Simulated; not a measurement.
C2H7ClOSi

```xyz
12

Si   -1.2797   -0.4668    2.1224
O    -0.6956    0.4190    0.3816
C     0.2499   -0.1659   -0.5177
C     0.8631    0.9065   -1.3940
Cl    2.0540    0.1671   -2.4882
H     0.1895   -0.4384    2.5585
H    -1.1281   -1.8381    1.4387
H    -1.4759    0.7473   -0.0853
H    -0.2273   -0.9567   -1.1188
H     1.0107   -0.6326    0.1215
H     0.1051    1.4068   -2.0162
H     1.3739    1.6639   -0.7832
```

Level of theory: RKS PBE0/def2-SVP.

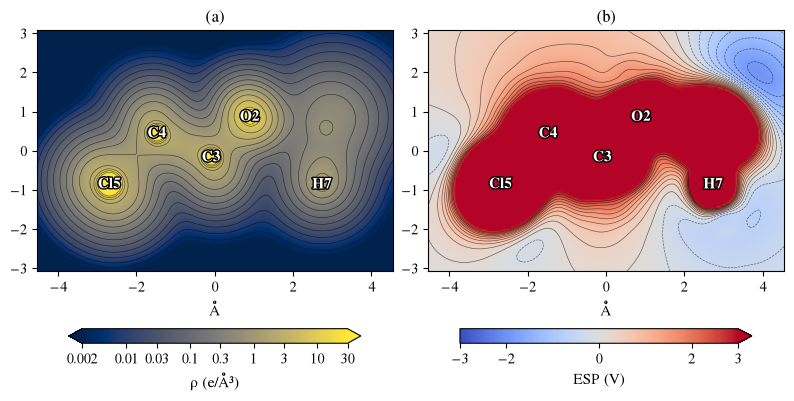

Figure 1. (a) electron density; (b) electrostatic potential on the plane of atoms O2, C3 and C4.

Read the bonding off the picture.

The plane passes through O, C, Cl and H nuclei. C–O (1.43 Å): ρ is about 2 e/Å³ halfway, with its minimum of 1.6 e/Å³ about 0.5 Å from C. C–C (1.51 Å): ρ at the midpoint is about 1.7 e/Å³. C–Cl (1.78 Å): ρ at the midpoint is about 1.3 e/Å³. In this plane, outside the dense part of the molecule, the potential is most negative (−2.0 V) near Si1, which lies off the plane.

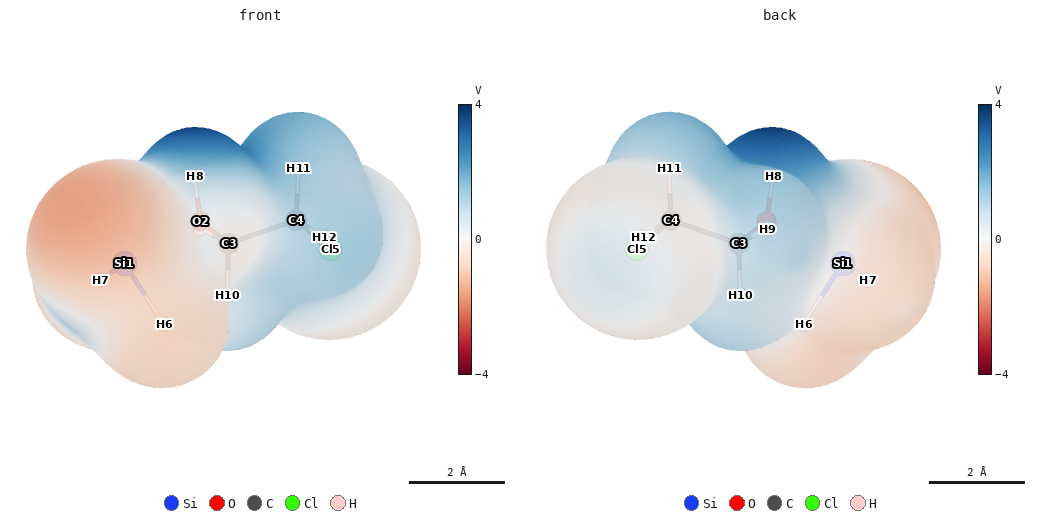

Figure 2. The electrostatic potential painted on the density surface at 0.002 e/bohr³, seen from the front and from behind; red is negative and blue positive.

Where is the surface potential most negative and most positive?

The most negative region (about −1.6 V) lies over Si1, the most positive (about +3.6 V) over H8. Cl5 shows a σ-hole: about +0.5 V at the tip opposite its bond, against about −0.1 V on its flanks.

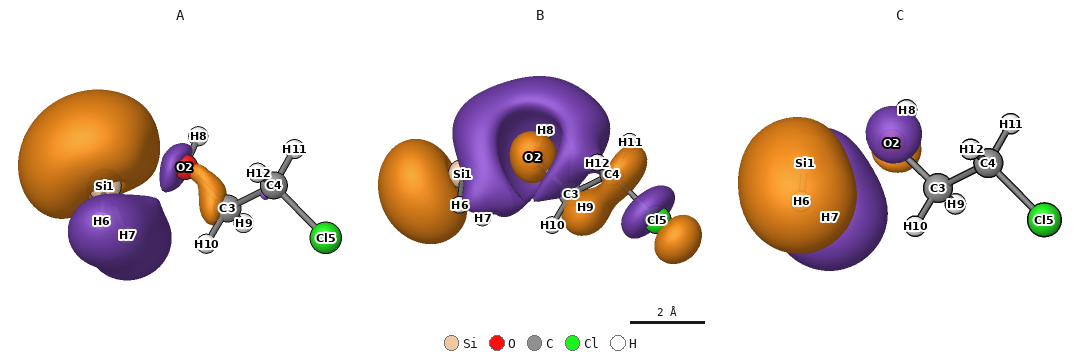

Figure 3. Three frontier orbitals at ±0.08 Å⁻³ᐟ² (orange and purple are the two phases), in no order.

Which picture is the HOMO−1, the HOMO and the LUMO?

C is the HOMO−1 (−8.12 eV). Its weight (Hirshfeld) is mainly on Si1 (about 40 %), H7 (about 25 %) and H6 (about 25 %). A is the HOMO (−5.59 eV). It lies mainly on Si1 (about 80 %), H7 (about 10 %) and H6 (about 10 %). B is the LUMO (−0.71 eV). It lies mainly on Si1 (about 45 %), H8 (about 15 %), O2 (about 10 %), C3 (about 5 %) and Cl5 (about 5 %).

What is the HOMO–LUMO gap?

4.88 eV between the orbital energies.

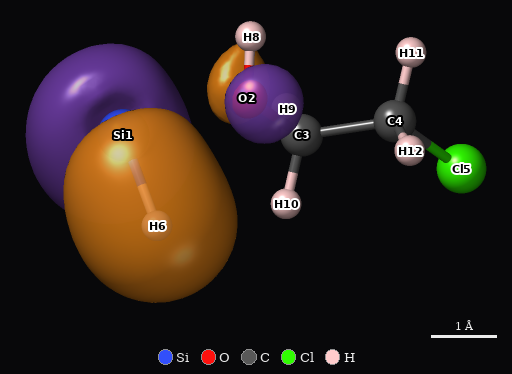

Figure 4. The HOMO−1 at ±0.08 Å⁻³ᐟ² (orange and purple are the two phases), seen at a tilt.

Where does this orbital lie, and at what energy?

Its weight (Hirshfeld) is mainly on Si1 (about 40 %), H7 (about 25 %) and H6 (about 25 %). Its energy is −8.12 eV.

Run time: the PBE0/def2-SVP relaxation behind this (12 atoms in its input) needed 74 s (wall time) on 2 threads of Arm Neoverse V1, with a peak memory of 0.26 GiB. Command: `dft run input.yaml --threads 2 --pin off --max-ram 3072MiB --backend cpu --events-out ev --progress --plain --runs-dir out`. The host was shared with other jobs. The program was a development build.
